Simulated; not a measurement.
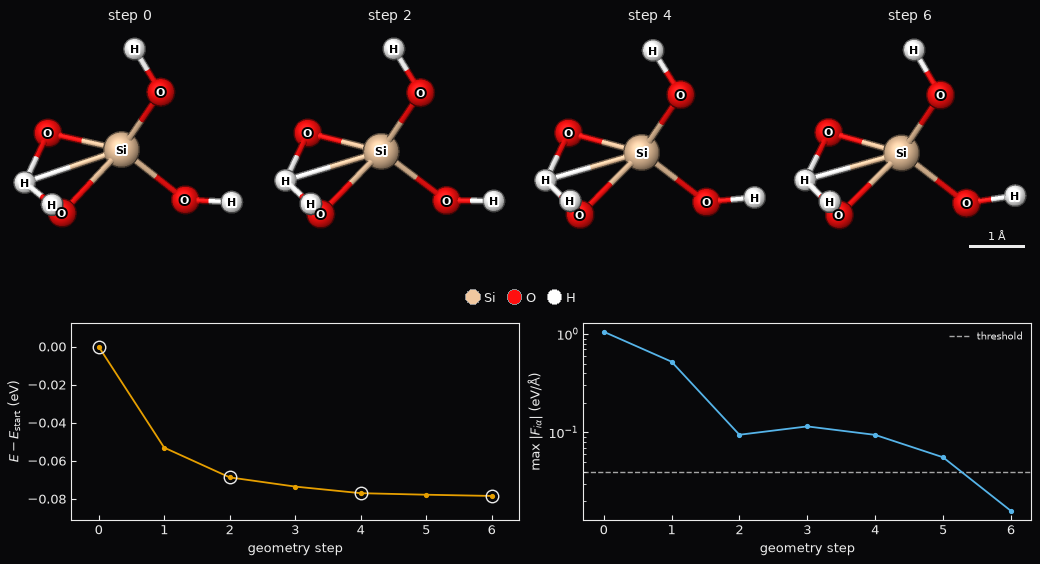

Frames of a constrained relaxation of SiH$_{4}$O$_{4}$, marked on the history of the run. Style: ball-and-stick. Shown at a tilt.

The reaction that was planned forms O2–H4 and breaks Si1–O2, O3–H4 (atoms numbered from 1 in input order).

Theory: RKS PBE0-D4/def2-SVP. (held fixed: the distance between atoms 2 (O) and 4 (H), the distance between atoms 1 (Si) and 2 (O), the distance between atoms 3 (O) and 4 (H), counting from 1; force threshold 0.04 eV/Å; at most 150 steps)

Q: What happens along the run?

A: The atom that moves furthest after the best rigid fit is an H atom (0.16 Å). Largest moves by element: H 0.16 Å, O 0.08 Å, Si 0.07 Å. Among the contacts that change: H–Si 1.870 → 1.827 Å, O–Si 1.561 → 1.588 Å, O–Si 1.605 → 1.630 Å, O–Si 1.628 → 1.648 Å. Bond angles that change, for instance: Si–O–H 122.1° → 117.1°, H–O–H 119.1° → 115.6°, Si–O–H 118.4° → 114.9°. Over 6 geometry steps the energy falls by 0.078 eV. Largest force component left free by the constraints: 1.1 eV/Å at the start, 0.016 eV/Å at the end. From step 0 to 2: an H atom moves most (0.06 Å), energy −0.069 eV. From step 2 to 4: an H atom moves most (0.07 Å), energy −0.008 eV. From step 4 to 6: an H atom moves most (0.04 Å), energy −0.001 eV.

Time and hardware: a run of the PBE0-D4/def2-SVP calculation behind this (9 atoms in its input) took 7.5 s on 4 threads of Arm Neoverse V2. The command was `dft run in.yaml --threads 4 --pin off --events-out ev --progress --plain --max-ram 9574MiB`. The host was shared with other jobs. The program was a development build.
